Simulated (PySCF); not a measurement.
**Run report: C3H5NOSSi, excited-state calculation**

The run: excited-state calculation of C3H5NOSSi. Method and program: TDDFT CAM-B3LYP/def2-SVPD, vertical, gas phase, core orbitals frozen in the response (PySCF 2.14.0).

The geometry comes from this level: PBE0-D3(BJ)/def2-SVP.

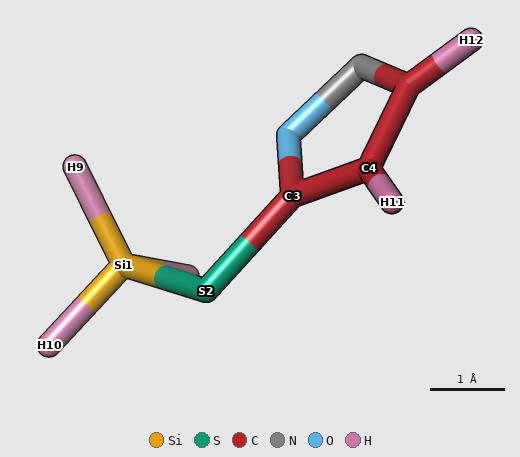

Fig. 1: The structure (stick view, seen at a tilt; atoms are numbered from 1 in the order of the input).

Results in brief

- outcome: converged
- total energy: −934.460289 hartree
- HOMO: −8.14 eV
- LUMO: 0.40 eV
- dipole moment: 1.60 D
- mean polarisability: 92.07 a.u.
- lowest excitation: 5.53 eV
- hardware: 1 CPU thread, shared host
- wall time: 1.7 min
- peak memory: 0.94 GiB

The input
```
{"job": {"kind": "uv", "xc": "CAM-B3LYP", "basis": "def2-SVPD", "dynamic": true, "nstates": 6, "ntriplets": 0}, "charge": 0, "multiplicity": 1}
Si     2.434966    -0.620310    -0.165195
S      1.058190     0.623520    -1.295351
C     -0.394128     0.383674    -0.362376
C     -1.665383     0.867760    -0.508625
C     -2.347842     0.281057     0.588966
N     -1.569233    -0.474105     1.317336
O     -0.338070    -0.407998     0.715754
H      2.008176    -2.045010    -0.180231
H      2.599895    -0.117757     1.224892
H      3.693044    -0.439087    -0.942567
H     -2.045887     1.533456    -1.277140
H     -3.395020     0.388310     0.873276
```

The first line tells a small driver script what to run in PySCF; the rest is the geometry in Å.

Launched with:
```bash
OMP_NUM_THREADS=1 python <driver script> task.json out
```

What the program printed
```
coarse grid: 11760 points
cycle   1  E = -934.2827514442  dE =  1.201e+00  |g| = 4.728e-01  |ddm| = 5.062e+00
cycle   2  E = -934.2853933888  dE = -2.642e-03  |g| = 5.230e-01  |ddm| = 1.506e+00
cycle   3  E = -934.3377911940  dE = -5.240e-02  |g| = 9.131e-02  |ddm| = 7.609e-01
cycle   4  E = -934.3393147305  dE = -1.524e-03  |g| = 4.262e-02  |ddm| = 1.709e-01
cycle   5  E = -934.3397291517  dE = -4.144e-04  |g| = 1.251e-02  |ddm| = 8.203e-02
cycle   6  E = -934.3397693626  dE = -4.021e-05  |g| = 3.799e-03  |ddm| = 2.564e-02
cycle   7  E = -934.3397736086  dE = -4.246e-06  |g| = 9.558e-04  |ddm| = 7.967e-03
final grid: 106360 points
cycle   8  E = -934.4602875274  dE = -1.848e-05  |g| = 1.967e-03  |ddm| = 5.524e-02
cycle   9  E = -934.4602875836  dE = -5.626e-08  |g| = 2.111e-03  |ddm| = 6.692e-03
cycle  10  E = -934.4602885115  dE = -9.279e-07  |g| = 3.649e-04  |ddm| = 2.843e-03
cycle  11  E = -934.4602885339  dE = -2.233e-08  |g| = 1.783e-04  |ddm| = 6.379e-04
cycle  12  E = -934.4602885414  dE = -7.557e-09  |g| = 5.323e-05  |ddm| = 3.305e-04
cycle  13  E = -934.4602885422  dE = -7.599e-10  |g| = 1.151e-05  |ddm| = 9.725e-05
```

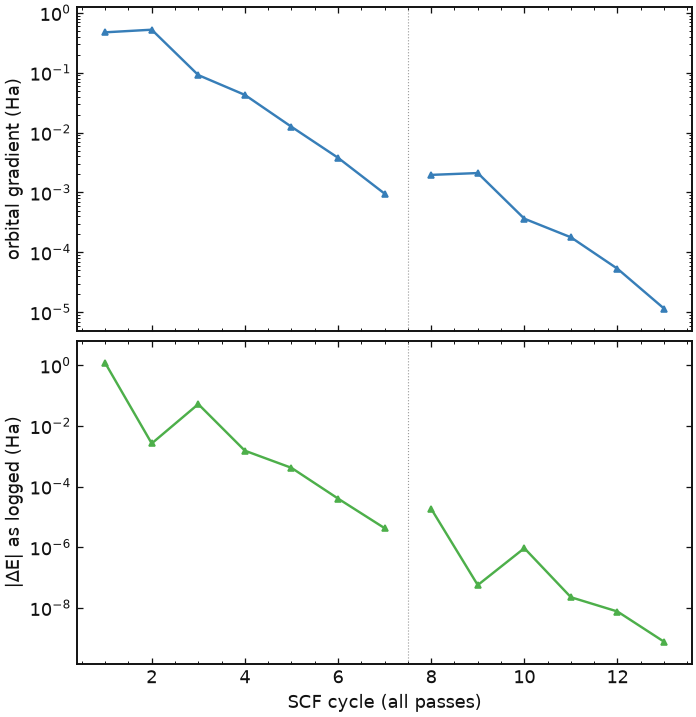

Fig. 2: Convergence of the self-consistent field: orbital gradient and size of the energy change against the SCF cycle. The dotted line marks the change from a coarse to the final integration grid. The first 7 cycles use a coarse grid, the final grid takes over at cycle 8, and the field converges after 13 cycles in all.

```
converged SCF energy = -934.4602885422

Static polarisability (au): isotropic 92.069, principal 64.078 88.552 123.578

Singlet excitations
state   eV       nm        f      main configurations
  1   5.5282    224.3   0.00447   H->L+1 0.75
  2   5.6088    221.1   0.28437   H->L 0.96
  3   6.1284    202.3   0.00507   H->L+2 0.72, H->L+1 0.10
  4   6.6391    186.7   0.00501   H-1->L 0.79
  5   6.6753    185.7   0.00010   H->L+3 0.69, H->L+2 0.10
  6   6.9182    179.2   0.00344   H->L+5 0.52, H-2->L 0.33, H->L+9 0.09
```

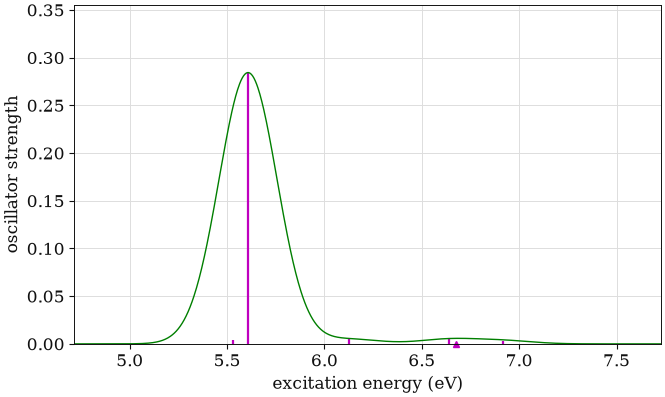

Fig. 3: Computed excitations as sticks (degenerate states added up, dark ones marked on the axis), with a Gaussian envelope of 0.35 eV full width at half maximum, scaled to the tallest. Of the 6 states the lowest lies at 5.53 eV (f = 0.004); the strongest line is at 5.61 eV, or 221 nm (f = 0.284).

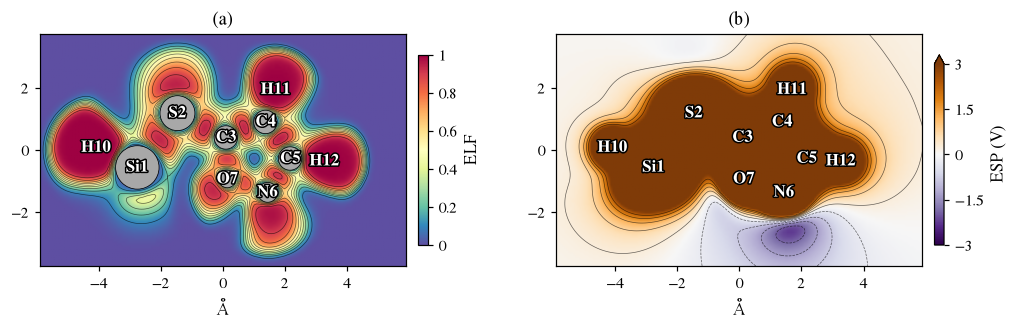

Fig. 4: (a) electron localisation function; (b) molecular electrostatic potential on the plane of atoms C3, C4 and C5. Grey discs, where drawn, cover atomic cores. The section cuts through Si, S, C, N, O and H sites. C–N (1.31 Å): the ELF peaks at about 0.90 between the atoms; a multiple bond by its length, whose ELF region spreads away from the axis. C–C (1.37 Å): the ELF peaks at about 0.95 between the atoms (a covalent bond). N–O (1.37 Å): the ELF peaks at about 0.85 between the atoms (localised, shared-pair bonding).

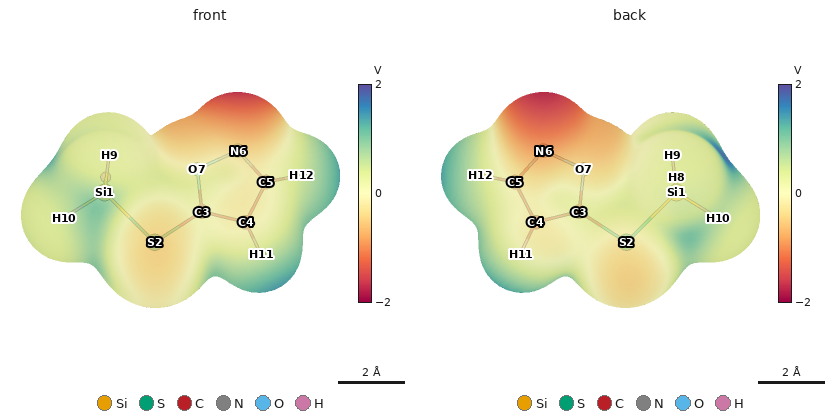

Fig. 5: The electrostatic potential painted on the density surface at 0.002 e/bohr³, seen at a tilt and from behind; the colour scale runs from red (negative) to blue (positive). Its dipole moment is 1.60 D.

Hardware used: one thread of Intel Xeon at 2.5 GHz. The machine was shared with other jobs.
